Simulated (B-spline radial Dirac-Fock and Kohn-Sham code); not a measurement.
Thorium in charge state +4 (Th⁴⁺) in the configuration [Rn], inside a Watson sphere of charge −4 and radius 2.4 Å that stands in for a crystal. Method: independent-particle rates on relativistic LDA orbitals of the hole state (multipoles to L = 3), energies from Dirac–Fock ΔSCF (computed with a B-spline radial code). Widths ruled by Coster–Kronig decay come out up to twice the measured ones in this model.

Predict the main features of the following plot. X-ray emission lines that fill an N5 (4d5/2) hole, broadened by a Gaussian of 8.6 eV full width.

The strongest line is N5-N7 at 345.7 eV with 73.4 % of the photons, then N5-O3 at 492.2 eV (19 %), N5-P3 at 667.6 eV (3.8 %), N5-N6 at 336.4 eV (3.3 %). The hole has a width of 5.72 eV and a fluorescence yield of 4.82 × 10⁻⁴.

The computed plot:

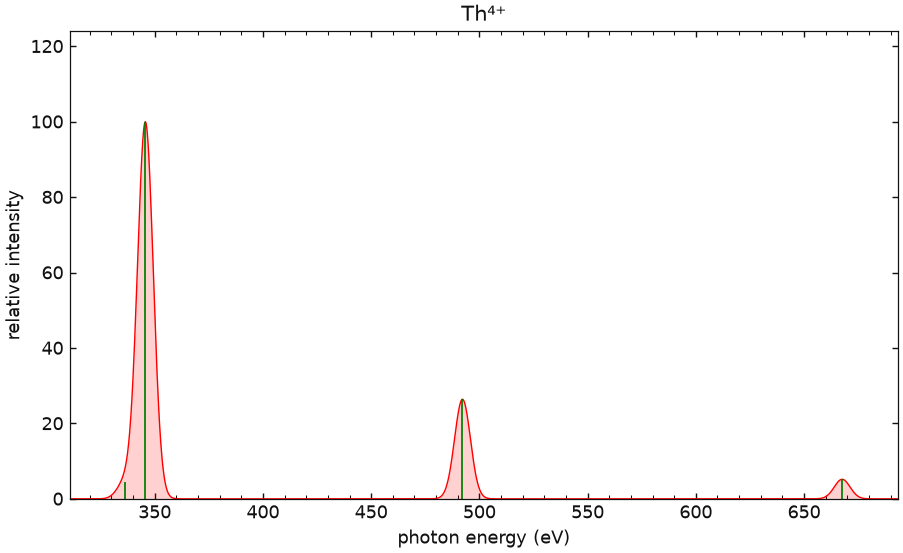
